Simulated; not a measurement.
## YCl3 bilayer (AB) in a perpendicular field

Wanted: the out-of-plane response of the YCl3 bilayer (AB). A positive field points along +c.

Method: plane-wave DFT, r2SCAN-D4, built-in PAW.

### 1. Set-up

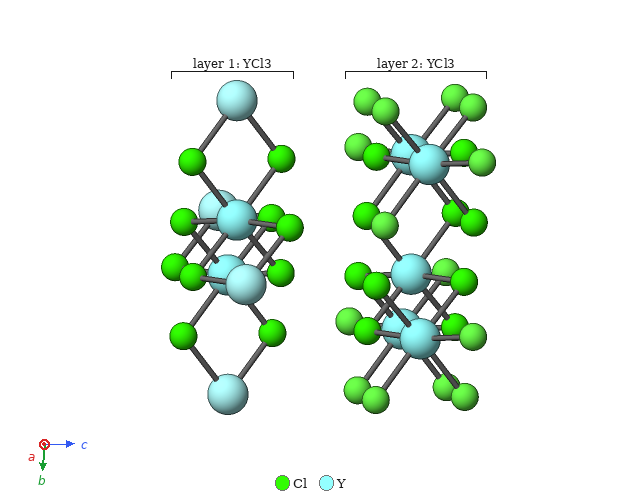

The cell as given, from the side, with the c axis across the page (chlorine green, yttrium light teal). Some periodic images of atoms are drawn too.

The cell holds 16 atoms: 12 Cl and 4 Y. Cell: a = 7.168 Å, b = 7.168 Å, c = 50.237 Å, α = 90.0°, β = 90.0°, γ = 120.0°. Regions: layer 1: YCl3, 8 atoms (6 Cl and 2 Y); layer 2: YCl3, 8 atoms (6 Cl and 2 Y). Vacuum lies along c.

Structure file:

```xyz
16
Lattice="7.1675 0.0000 0.0000 -3.5838 6.2072 0.0000 0.0000 0.0000 50.2368" Properties=species:S:1:pos:R:3
Cl    4.5872    0.0000   20.3000
Cl   -2.2936    3.9726   20.3000
Cl    1.2901    2.2346   20.3000
Y     0.0000    4.1382   21.9342
Y     3.5838    2.0691   21.9342
Cl    2.5803    0.0000   23.5684
Cl   -1.2902    2.2346   23.5684
Cl    2.2936    3.9726   23.5684
Cl    1.0035    2.0691   26.6684
Cl    1.2902    6.0417   26.6684
Cl   -2.2936    4.3037   26.6684
Y     0.0000    0.0000   28.3026
Y     0.0000    4.1382   28.3026
Cl   -1.0034    2.0691   29.9368
Cl    2.2936    4.3037   29.9368
Cl   -1.2901    6.0417   29.9368
```

### 2. Relaxing the slab

The starting cell is a guess, so the in-plane lattice and the atoms are relaxed first, with the slab cut off from its images along the normal.

The input, input.yaml:

```yaml
crystal:
  lattice:
    - [7.1675, 0.0, 0.0]
    - [-3.58375, 6.2072370816, 0.0]
    - [0.0, 0.0, 50.2367599991]
  atoms:
    - { symbol: Cl, position: [0.64, 0.0, 0.4040865693] }
    - { symbol: Cl, position: [0.0, 0.64, 0.4040865693] }
    - { symbol: Cl, position: [0.36, 0.36, 0.4040865693] }
    - { symbol: "Y", position: [0.3333333333, 0.6666666667, 0.4366163343] }
    - { symbol: "Y", position: [0.6666666667, 0.3333333333, 0.4366163343] }
    - { symbol: Cl, position: [0.36, 0.0, 0.4691460994] }
    - { symbol: Cl, position: [0.0, 0.36, 0.4691460994] }
    - { symbol: Cl, position: [0.64, 0.64, 0.4691460994] }
    - { symbol: Cl, position: [0.3066666667, 0.3333333333, 0.5308539006] }
    - { symbol: Cl, position: [0.6666666667, 0.9733333333, 0.5308539006] }
    - { symbol: Cl, position: [0.0266666667, 0.6933333333, 0.5308539006] }
    - { symbol: "Y", position: [0.0, 0.0, 0.5633836657] }
    - { symbol: "Y", position: [0.3333333333, 0.6666666667, 0.5633836657] }
    - { symbol: Cl, position: [0.0266666667, 0.3333333333, 0.5959134307] }
    - { symbol: Cl, position: [0.6666666667, 0.6933333333, 0.5959134307] }
    - { symbol: Cl, position: [0.3066666667, 0.9733333333, 0.5959134307] }
  periodic: [true, true, false]
kpoints:
  mp_grid: { grid: [6, 6, 1] }
hamiltonian:
  xc: r2scan
  dispersion: d4
scf:
  occupations: { method: fermi_dirac, width: 0.05 }
  convergence: { dr2_threshold: 1.0e-09 }
relax:
  f_tol: 0.004
  max_steps: 90
  cell: {}
output:
  write_potential: true
  write_density: true
  volumetric_format: npy
```

On the command line:

```console
dft run input.yaml --threads 4 --pin off --max-ram 12288MiB --backend cpu --events-out ev --progress --plain --runs-dir out
```

Numbers of over 12 decimals in the logs are rounded to 6 here.

The log of the run:

```text
Warning: relax.cell: scf.convergence.dr2_threshold = 1e-9 eV is looser than the 4.14935237875e-10 eV advised for a relaxation that steers and ends on the stress (1e-10 eV for each atom of the cell: 16, times the square of relax.cell.stress_2d_tol = 0.05 N/m over 19.6 Å (the atoms' height at the walk's start and 5 Å past either face), 2.546e-2 GPa, over a crystal's default 0.05). What an SCF threshold leaves in a stress goes as its square root, and in the free energy as the threshold itself, and one threshold admits the most on a small cell: [figures from the program's tests cut] Set scf.convergence.dr2_threshold to 4.14935237875e-10 eV or tighter. [rest of the remark cut]
Engine: dft, aarch64-unknown-linux-gnu
Pseudopotentials: kind: paw
Pseudopotential: Cl, paw, valence charge 7, recommended cutoff 500 eV (meta_gga), Cl.paw
Pseudopotential: Y, paw, valence charge 11, recommended cutoff 500 eV (meta_gga), Y.paw
Functional definition: r2SCAN
  parameter k0 = 0.174
  parameter k1 = 0.065
  parameter a1 = 4.9479
  exchange = r2scan_x(k0 = k0, k1 = k1, a1 = a1)
  correlation = r2scan_c
Crystal: 16 atoms, lattice volume = 2235.052 Å³
Basis set: ecut = 500 eV, 56637 PW (Γ), exchange–correlation on 216×216×1500 points (64 copies of the dense FFT grid, shifted against one another)
Bands: 80, of which v1, the nominal top of the filled ones, is band 64 counted from 1 (63 counted from 0)
Symmetry: 6 space group operations
Space group: P-3 (ITA 147), of the structure as read, at distance tolerance 1.3e-4 Å
k-points: 8 of 36
Non-local potential: Cl, projectors of the file, l = 0: 2, l = 1: 2, l = 2: 2
Non-local potential: Y, projectors of the file, l = 0: 3, l = 1: 2, l = 2: 2, l = 3: 1
PAW form: soft (Blöchl's): semilocal exchange-correlation on the pseudo side does not see the compensation charge
PAW frozen core: Cl, regenerated for the run's functional (the file was generated under x = pbe(κ = 0.804, μ = 0.219515), c = pbe(β = 0.066725))
PAW frozen core: Y, regenerated for the run's functional (the file was generated under x = pbe(κ = 0.804, μ = 0.219515), c = pbe(β = 0.066725))
PAW one-centre angular grid: Cl, 302 points (default); XC on 160 Gauss nodes
PAW one-centre angular grid: Y, 590 points (default); XC on 160 Gauss nodes
Initial density: superposition of atomic densities (neutral atoms: chi_scale 0, normalization atom), corrected by the library's trained network
Initial wavefunctions: pseudopotential atomic-orbital guess
Functional: x = r2scan, c = r2scan; τ floored in thin density (d = 2e-4 eV/Å³)
SCF iter   1: F=—  HF=-28481.638858 eV  |F-HF|=—  |Δ(HF+E_count)|=         —  Δρ=2.20e-3  dr2=1.28e-1  dr2_τ=7.92e-2  ethr=1.77e-3  ⟨swp⟩=8.6  Hψ=3322  notcnv=0
preconditioner: auto → Resta (q_TF=auto, 1.694 Å⁻¹)  ε∞=1.6  [insulator: Δε(μ)=5.021 eV  Ē_g=9.765 eV  σ=0.050 eV  W_gap=1.00  n_scr=152 (ndim 8)  ℏωp=7.7 eV  f_vac=0.742  D(μ)=0.00/eV (n_scr^D=0)  ε∞_Penn≈1.6  vacuum switching on, ρ_ref=6.9e-3 e/Å³]
SCF iter   2: F=—  HF=-28481.690226 eV  |F-HF|=—  |Δ(HF+E_count)|=   5.14e-2  Δρ=1.09e-3  dr2=1.76e-2  dr2_τ=1.63e-3  ethr=1.00e-4  ⟨swp⟩=3.8  Hψ=1413  notcnv=0  defer=74
SCF iter   3: F=—  HF=-28481.690755 eV  |F-HF|=—  |Δ(HF+E_count)|=   5.29e-4  Δρ=3.01e-4  dr2=2.22e-3  dr2_τ=2.33e-4  ethr=1.38e-5  ⟨swp⟩=2.8  Hψ=1106  notcnv=0  defer=74
SCF iter   4: F=—  HF=-28481.690909 eV  |F-HF|=—  |Δ(HF+E_count)|=   1.54e-4  Δρ=9.63e-5  dr2=1.93e-4  dr2_τ=1.98e-5  ethr=1.74e-6  ⟨swp⟩=3.1  Hψ=1049  notcnv=0  defer=74
SCF iter   5: F=—  HF=-28481.690970 eV  |F-HF|=—  |Δ(HF+E_count)|=   6.15e-5  Δρ=2.69e-5  dr2=2.78e-5  dr2_τ=2.47e-6  ethr=1.51e-7  ⟨swp⟩=2.5  Hψ=1108  notcnv=0  defer=74
SCF iter   6: F=—  HF=-28481.690985 eV  |F-HF|=—  |Δ(HF+E_count)|=   1.50e-5  Δρ=7.63e-6  dr2=1.91e-6  dr2_τ=1.48e-7  ethr=2.17e-8  ⟨swp⟩=2.2  Hψ=1008  notcnv=0  defer=74
SCF iter   7: F=—  HF=-28481.691084 eV  |F-HF|=—  |Δ(HF+E_count)|=   9.91e-5  Δρ=2.64e-6  dr2=2.69e-7  dr2_τ=3.41e-8  ethr=1.49e-9  ⟨swp⟩=3.0  Hψ=1275  notcnv=0  defer=74
SCF iter   8: F=—  HF=-28481.691084 eV  |F-HF|=—  |Δ(HF+E_count)|=   9.27e-8  Δρ=9.57e-7  dr2=4.85e-8  dr2_τ=1.76e-9  ethr=2.10e-10  ⟨swp⟩=2.2  Hψ=998  notcnv=0  defer=74
SCF iter   9: F=—  HF=-28481.691084 eV  |F-HF|=—  |Δ(HF+E_count)|=   1.19e-8  Δρ=1.95e-7  dr2=1.63e-9  dr2_τ=6.01e-11  ethr=3.79e-11  ⟨swp⟩=2.6  Hψ=1045  notcnv=0  defer=74
SCF iter  10: F=-28481.691084 eV  HF=-28481.691084 eV  |F-HF|=8.19e-10  |Δ(HF+E_count)|=  6.48e-10  Δρ=5.82e-8  dr2=1.23e-10  dr2_τ=1.15e-11  ethr=1.00e-12  ⟨swp⟩=9.1  Hψ=4225  notcnv=0
SCF 1 converged in 10 iterations: F = -28481.691084 eV  dr2 = 1.23e-10
  greatest PAW one-centre occupation: 0.996 electrons in one spin orbital (limit 2), on the Y atom at site 11 (counted from 0), in its partial waves of l = 0
relax step   1: F+E_penalty+E_count = -28481.69108443 eV  Δ(F+E_penalty+E_count) = +0.000e0 eV  max|allowed force component| = 1.214e0 eV/Å  Δτ_max = 0.0000 Å  P = -7.273 N/m  Ω = 2235.052 Å³  fix = [c, alpha, beta]  reactions: c +0.000 N/m  (10 SCF iters, accepted)
Crystal: 16 atoms, lattice volume = 2178.750 Å³
Basis set: ecut = 500 eV, 55221 PW (Γ), exchange–correlation on 216×216×1500 points (64 copies of the dense FFT grid, shifted against one another)
Initial density: handed on by an earlier stage of this run
Initial wavefunctions: those handed on with the density
iter 1 solved again at ethr=1.72e-3 eV; its pass at ethr=3.10e-3 eV (dr2=2.20e0 eV) is discarded
SCF iter   1: F=—  HF=-28483.673626 eV  |F-HF|=—  |Δ(HF+E_count)|=         —  Δρ=5.28e-3  dr2=2.35e0  dr2_τ=5.33e0  ethr=1.72e-3  ⟨swp⟩=1.6  Hψ=3539  notcnv=0
preconditioner: auto → Resta (q_TF=auto, 1.701 Å⁻¹)  ε∞=1.6  [insulator: Δε(μ)=5.050 eV  Ē_g=9.955 eV  σ=0.050 eV  W_gap=1.00  n_scr=152 (ndim 8)  ℏωp=7.8 eV  f_vac=0.750  D(μ)=0.00/eV (n_scr^D=0)  ε∞_Penn≈1.6  vacuum switching on, ρ_ref=7.2e-3 e/Å³]
SCF iter   2: F=—  HF=-28483.846691 eV  |F-HF|=—  |Δ(HF+E_count)|=   1.73e-1  Δρ=2.38e-3  dr2=1.46e-1  dr2_τ=4.23e-2  ethr=1.72e-3  ⟨swp⟩=5.1  Hψ=1596  notcnv=0  defer=11
SCF iter   3: F=—  HF=-28483.841337 eV  |F-HF|=—  |Δ(HF+E_count)|=   5.35e-3  Δρ=1.06e-3  dr2=1.55e-2  dr2_τ=7.21e-4  ethr=1.14e-4  ⟨swp⟩=2.1  Hψ=1168  notcnv=0  defer=58
SCF iter   4: F=—  HF=-28483.841228 eV  |F-HF|=—  |Δ(HF+E_count)|=   1.09e-4  Δρ=2.01e-4  dr2=1.29e-3  dr2_τ=2.60e-4  ethr=1.21e-5  ⟨swp⟩=3.0  Hψ=1373  notcnv=0  defer=64
SCF iter   5: F=—  HF=-28483.841312 eV  |F-HF|=—  |Δ(HF+E_count)|=   8.42e-5  Δρ=7.41e-5  dr2=1.45e-4  dr2_τ=1.34e-5  ethr=1.01e-6  ⟨swp⟩=2.0  Hψ=892  notcnv=0  defer=64
[...]
relax step   7: F+E_penalty+E_count = -28483.99832731 eV  Δ(F+E_penalty+E_count) = -4.246e-5 eV  max|allowed force component| = 5.895e-3 eV/Å  Δτ_max = 0.0067 Å  P = -0.000 N/m  Ω = 2055.503 Å³  energy of the carried Pulay correction = +4.538e-3 eV  fix = [c, alpha, beta]  reactions: c -0.000 N/m  (7 SCF iters, accepted)
[...]
relax step   8: F+E_penalty+E_count = -28483.99833283 eV  Δ(F+E_penalty+E_count) = -5.519e-6 eV  max|allowed force component| = 4.817e-3 eV/Å  Δτ_max = 0.0025 Å  P = +0.001 N/m  Ω = 2055.556 Å³  energy of the carried Pulay correction = +4.536e-3 eV  fix = [c, alpha, beta]  reactions: c +0.000 N/m  (6 SCF iters, accepted)
[...]
relax step   9: F+E_penalty+E_count = -28483.99833709 eV  Δ(F+E_penalty+E_count) = -4.259e-6 eV  max|allowed force component| = 5.678e-5 eV/Å  Δτ_max = 0.0006 Å  P = +0.000 N/m  Ω = 2055.570 Å³  energy of the carried Pulay correction = +4.536e-3 eV  fix = [c, alpha, beta]  reactions: c +0.000 N/m  (5 SCF iters, accepted)
Initial wavefunctions: pseudopotential atomic-orbital guess (no wavefunctions were taken with the density)
iter 1 solved again at ethr=1.10e-7 eV; its pass at ethr=3.10e-3 eV (dr2=1.40e-4 eV) is discarded
SCF iter   1: F=—  HF=-28483.994256 eV  |F-HF|=—  |Δ(HF+E_count)|=         —  Δρ=5.25e-5  dr2=5.34e-6  dr2_τ=4.67e-5  ethr=1.10e-7  ⟨swp⟩=6.8  Hψ=6315  notcnv=0
SCF iter   2: F=—  HF=-28483.993762 eV  |F-HF|=—  |Δ(HF+E_count)|=   4.94e-4  Δρ=2.68e-5  dr2=1.39e-6  dr2_τ=2.30e-6  ethr=4.17e-9  ⟨swp⟩=2.9  Hψ=1230  notcnv=0
SCF iter   3: F=—  HF=-28483.993769 eV  |F-HF|=—  |Δ(HF+E_count)|=   6.86e-6  Δρ=2.03e-6  dr2=1.53e-7  dr2_τ=1.38e-8  ethr=1.09e-9  ⟨swp⟩=2.2  Hψ=1228  notcnv=0
SCF iter   4: F=—  HF=-28483.993769 eV  |F-HF|=—  |Δ(HF+E_count)|=   2.51e-8  Δρ=5.25e-7  dr2=1.71e-9  dr2_τ=7.90e-10  ethr=1.20e-10  ⟨swp⟩=2.9  Hψ=1165  notcnv=0
SCF iter   5: F=-28483.993769 eV  HF=-28483.993769 eV  |F-HF|=4.98e-10  |Δ(HF+E_count)|=   8.29e-9  Δρ=1.90e-7  dr2=2.19e-10  dr2_τ=7.03e-11  ethr=1.00e-12  ⟨swp⟩=18.8  Hψ=5070  notcnv=0
SCF 10 converged in 5 iterations: F = -28483.993769 eV  dr2 = 2.19e-10
relax step  10: F+E_penalty+E_count = -28483.99376906 eV  Δ(F+E_penalty+E_count) = +4.568e-3 eV  max|allowed force component| = 1.498e-4 eV/Å  Δτ_max = 0.0000 Å  P = -0.002 N/m  Ω = 2055.570 Å³  fix = [c, alpha, beta]  reactions: c -0.000 N/m  stress off target by 1.56e-3 N/m on what of the cell is left free  SCF on the basis re-selected at this cell (its energy is not comparable with the rows above)  (5 SCF iters)
basis re-selected at this cell: Δ(F+E_penalty+E_count) = +4.568e-3 eV, ΔP = -0.002 N/m vs the last step (what re-selecting the basis moved, of the pressure what is left beyond the Pulay correction that the steps carried, after the strain that the cell walked since its last selection, with what the two solves' SCF thresholds leave and, on support functions, any second-order correction that the steps lacked; it is no m [...]
WARN: The output density's exchange-correlation potential varies sharply where the density is thin. Do not read a vacuum level from v_tot or v_xc, or from such a field of the output density. On a cell that repeats whose density bears no net charge and no dipole along the vacuum's axis use v_es (v_loc + v_h of the components); under efield.dipole_correction with no amplitude use v_es + v_field, which holds any externa [...]
SCF converged after 5 iterations
Free energy (F): -28483.993769 eV
Harris-Foulkes:  -28483.993769 eV  (|F-HF|=4.98e-10)
Internal energy: -28483.993769 eV  (E = F + TS)
E sigma→0 (E₀):  -28483.993769 eV
Fermi energy:    -5.929810 eV
--- Per-component energies (eV) ---
  E_band       = -2335.817766
  E_kinetic    = 3144.971076
  E_local      = -325078.305191  (includes V_loc(G=0)·N_el)
  E_nonlocal   = 535.894739
  E_hartree    = 160788.996395
  E_xc         = -1925.609024
  E_vxc        = -2512.033294  (∫ρ·V_xc dr)
  E_paw        = -19363.662594  (= ΣΔE_a)
  E_vpaw       = -140.083609  (= ΣTr[D̂ρ^β])
  E_aug_tail   = 0.000450  (compensation charges beyond the density's cutoff)
  E_vtau       = 135.745547  (kinetic-family band-sum trace: ∫τ·v_τ [+ j·A + Jᵃ·Aᵃ] dr)
  E_ewald      = 153416.849678
  E_disp       = -0.876603  (pairwise vdW)
  E_core_change = -2.252695  (= ΣΔE_core)
  E_smearing   = -0.000000  (= −TS)
  E_closure    = -0.000000  (closes the sum)
  Σ components = -28483.993769   (vs F -28483.993769, Δ=0.00e0)
--- Forces (eV/Å), atoms counted from 1 ---
  atom   1  Cl     0.00001047     0.00005313    -0.00014980
  atom   2  Cl    -0.00005125    -0.00001750    -0.00014980
  atom   3  Cl     0.00004078    -0.00003563    -0.00014980
  atom   4  Y      0.00000000    -0.00000000     0.00002698
  atom   5  Y      0.00000000     0.00000000     0.00004207
  atom   6  Cl     0.00000823    -0.00007279     0.00005842
  atom   7  Cl     0.00005892     0.00004352     0.00005842
  atom   8  Cl    -0.00006715     0.00002927     0.00005842
  atom   9  Cl    -0.00000823     0.00007279    -0.00005842
  atom  10  Cl    -0.00005892    -0.00004352    -0.00005842
  atom  11  Cl     0.00006715    -0.00002927    -0.00005842
  atom  12  Y     -0.00000000    -0.00000000    -0.00004207
  atom  13  Y     -0.00000000     0.00000000    -0.00002698
  atom  14  Cl    -0.00001047    -0.00005313     0.00014980
  atom  15  Cl     0.00005125     0.00001750     0.00014980
  atom  16  Cl    -0.00004078     0.00003563     0.00014980
  max |Σ_I F_I| component: 8.61e-19 eV/Å
--- 2D stress c σ (N/m, compression-positive) ---
       -0.001559       0.000000      -0.000000
       -0.000000      -0.001559       0.000000
       -0.000000       0.000000      -0.000000
  P = ½ c Tr σ = -0.0016 N/m
--- Band table (eV; the first three rows and the last of 8) ---
  k-point 0: bands = [... 60 lower, -8.7988, -8.7705, -8.7705, -8.7454, -2.6937, -2.6889, -2.6155, -2.6155, ... 12 higher]
  k-point 1: bands = [... 60 lower, -8.8300, -8.8035, -8.7920, -8.6862, -2.8580, -2.8402, -2.8167, -2.7971, ... 12 higher]
  k-point 2: bands = [... 60 lower, -8.7936, -8.7856, -8.7722, -8.6923, -3.1002, -3.0711, -2.9594, -2.9352, ... 12 higher]
  k-point 7: bands = [... 60 lower, -8.8493, -8.7774, -8.7774, -8.7592, -3.1980, -3.1604, -3.1604, -3.1311, ... 12 higher]
  ° read free of the cell's end (the report's vacuum.weakly_bound_levels)
--- Relaxed structure (9 steps of the walk, 9 accepted, 1 SCFs on fresh bases) ---
  F+E_penalty+E_count = -28483.99376906 eV   max|allowed force component| = 1.498e-4 eV/Å   (the final SCF, on the basis selected at the relaxed cell)
  cell:  # Å, volume = 2055.5696 Å³
    - [6.873690, -1.326594887431773e-18, 0]
    - [-3.436845, 5.952790, 0]
    - [0, 0, 50.2367599991]
  atoms:
    - { symbol: Cl, position: [0.634882, 4.317914098941098e-5, 0.410476] }
    - { symbol: Cl, position: [-4.3179140989224596e-5, 0.634839, 0.410476] }
    - { symbol: Cl, position: [0.365161, 0.365118, 0.410476] }
    - { symbol: Y, position: [0.333333, 0.666667, 0.439951] }
    - { symbol: Y, position: [0.666667, 0.333333, 0.440001] }
    - { symbol: Cl, position: [0.362657, 5.1532427669665e-5, 0.469297] }
    - { symbol: Cl, position: [-5.153242766967048e-5, 0.362606, 0.469297] }
    - { symbol: Cl, position: [0.637394, 0.637343, 0.469297] }
    - { symbol: Cl, position: [0.304009, 0.333282, 0.530703] }
    - { symbol: Cl, position: [0.666718, 0.970728, 0.530703] }
    - { symbol: Cl, position: [0.029272, 0.695991, 0.530703] }
    - { symbol: Y, position: [-1.7028236315742497e-17, 2.503003096772504e-17, 0.559999] }
    - { symbol: Y, position: [0.333333, 0.666667, 0.560049] }
    - { symbol: Cl, position: [0.031784, 0.333290, 0.589524] }
    - { symbol: Cl, position: [0.666710, 0.698494, 0.589524] }
    - { symbol: Cl, position: [0.301506, 0.968216, 0.589524] }
```

Run time: 16 min. Hardware: 4 threads of Arm Neoverse N1, shared host; peak memory 8.8 GiB.

The steps of the relaxation:

| step | energy less that of the first step (eV) | largest force component (eV/Å) | volume (Å³) |
| --- | --- | --- | --- |
| 1 | 0.0000 | 1.2145 | 2235.05 |
| 2 | -2.1503 | 0.0480 | 2178.75 |
| 3 | -2.2841 | 0.0458 | 2101.15 |
| 4 | -2.3009 | 0.0271 | 2066.26 |
| 5 | -2.3068 | 0.0110 | 2057.26 |
| 6 | -2.3072 | 0.0053 | 2055.80 |
| 7 | -2.3072 | 0.0059 | 2055.50 |
| 8 | -2.3072 | 0.0048 | 2055.56 |
| 9 | -2.3073 | 0.0001 | 2055.57 |
| 10* | -2.3027 | 0.0001 | 2055.57 |

Relaxation steps marked * repeat the geometry before them on a plane-wave basis chosen anew for their cell, so energy and pressure can jump there.

The run keeps the 6 symmetry operations that it works with, so distortions that break them were not tested.

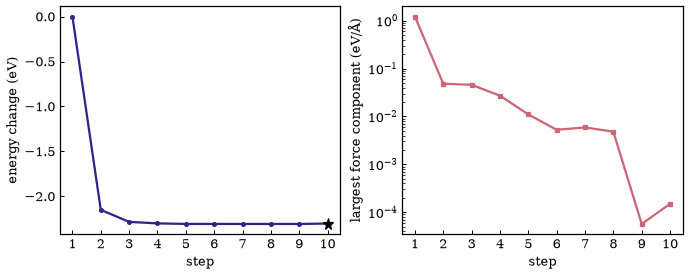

Energy and largest force along the relaxation. Stars mark steps on a basis chosen anew.

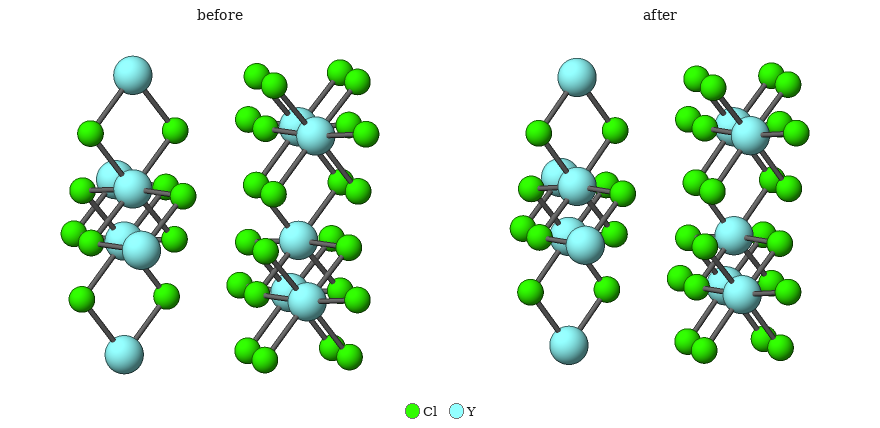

The structure before and after the relaxation, drawn at the same scale.

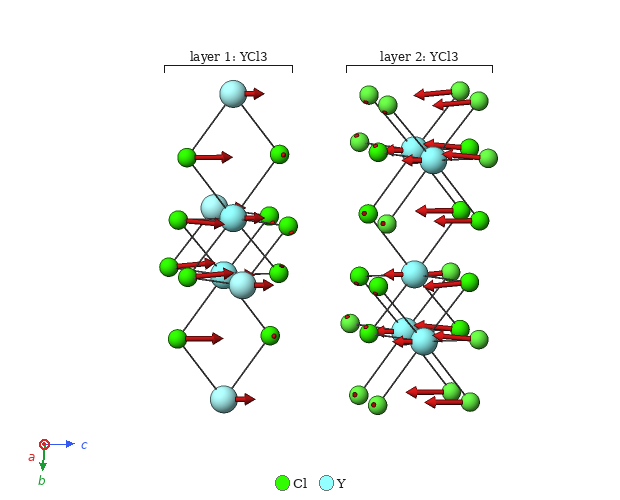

Displacements in the relaxation, exaggerated, measured against the changing cell; the longest in the cell stands for 0.32 Å. Some periodic images of atoms are drawn too.

| cell as run | before | after | change |
| --- | --- | --- | --- |
| a (Å) | 7.168 | 6.874 | -4.1 % |
| b (Å) | 7.168 | 6.874 | -4.1 % |

The atoms that moved most (Å, along periodic axes as changes of fractional coordinates times the final cell, across vacuum about the mean position):

| atom | dx | dy | dz | length |
| --- | --- | --- | --- | --- |
| Cl15 | -0.017 | 0.031 | -0.321 | 0.323 |
| Cl2 | 0.017 | -0.031 | 0.321 | 0.323 |
| Cl16 | -0.018 | -0.030 | -0.321 | 0.323 |
| Cl3 | 0.018 | 0.030 | 0.321 | 0.323 |
| Cl1 | -0.035 | 0.000 | 0.321 | 0.323 |
| Cl14 | 0.035 | 0.000 | -0.321 | 0.323 |
| Y12 | 0.000 | 0.000 | -0.170 | 0.170 |
| Y5 | 0.000 | 0.000 | 0.170 | 0.170 |

The relaxed structure:

```cif
data_structure
_symmetry_space_group_name_H-M 'P 1'
_symmetry_Int_Tables_number 1
_cell_length_a 6.8737
_cell_length_b 6.8737
_cell_length_c 50.2368
_cell_angle_alpha 90.000
_cell_angle_beta 90.000
_cell_angle_gamma 120.000
_cell_volume 2055.57
loop_
_atom_site_label
_atom_site_type_symbol
_atom_site_fract_x
_atom_site_fract_y
_atom_site_fract_z
_atom_site_occupancy
Cl1 Cl 0.63488 0.00004 0.41048 1
Cl2 Cl 0.99996 0.63484 0.41048 1
Cl3 Cl 0.36516 0.36512 0.41048 1
Y4 Y 0.33333 0.66667 0.43995 1
Y5 Y 0.66667 0.33333 0.44000 1
Cl6 Cl 0.36266 0.00005 0.46930 1
Cl7 Cl 0.99995 0.36261 0.46930 1
Cl8 Cl 0.63739 0.63734 0.46930 1
Cl9 Cl 0.30401 0.33328 0.53070 1
Cl10 Cl 0.66672 0.97073 0.53070 1
Cl11 Cl 0.02927 0.69599 0.53070 1
Y12 Y 0.00000 0.00000 0.56000 1
Y13 Y 0.33333 0.66667 0.56005 1
Cl14 Cl 0.03178 0.33329 0.58952 1
Cl15 Cl 0.66671 0.69849 0.58952 1
Cl16 Cl 0.30151 0.96822 0.58952 1
```

Numbers from this step:

| Quantity | Value |
| --- | --- |
| gap on the k-mesh | 5.473 eV |

The lattice constant a goes from 7.168 to 6.874 Å.

(Continued in part 2 of 4.)

[Logs are printed without paths, hosts, clocks, repeated set-up lines and the standing remarks that a program may print on its own settings, such as how far it seeks lower states.]

[Hosts, paths, dates, database ids (printed as entryN), source tags and the programs' standing remarks are cut or masked in the printed files.]

[Maps of the electrostatic potential energy from the program leave out the sawtooth potential of an applied field or a dipole correction, so their vacuum need not be flat; planar profiles and work functions include it.]
